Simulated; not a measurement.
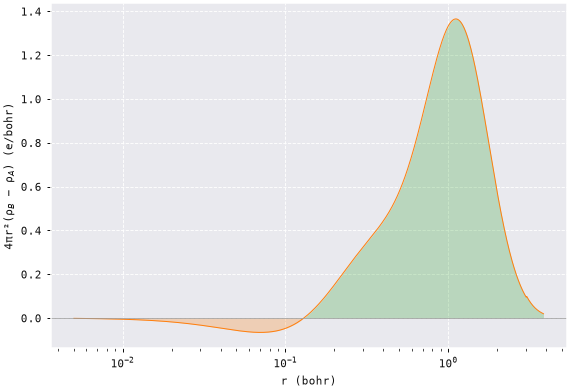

Two charge states of neon were computed: Ne in [He] 2s2 2p6; Ne²⁺ in [He] 2s2 2p4 (both spins equally filled). Level of theory: scalar-relativistic Kohn-Sham, PBEsol, spin-polarised, spherical densities, finite nucleus. Computed with the in-house radial solver.

The plot shows the radial density of run B less that of run A; on the logarithmic r axis, areas aren't charges.

### Which run is A and which is B? Where does the charge move?

A is Ne²⁺ in [He] 2s2 2p4 (both spins equally filled); B is Ne in [He] 2s2 2p6. B holds 2.0 electrons more than A where the difference is positive (most at r = 1.1 bohr) and hardly less anywhere, a net change of +2. The energy of B less that of A is −65.6 eV.

Time and hardware: two timed runs behind this took 0.08 s of wall time each, on one thread (processor not recorded).
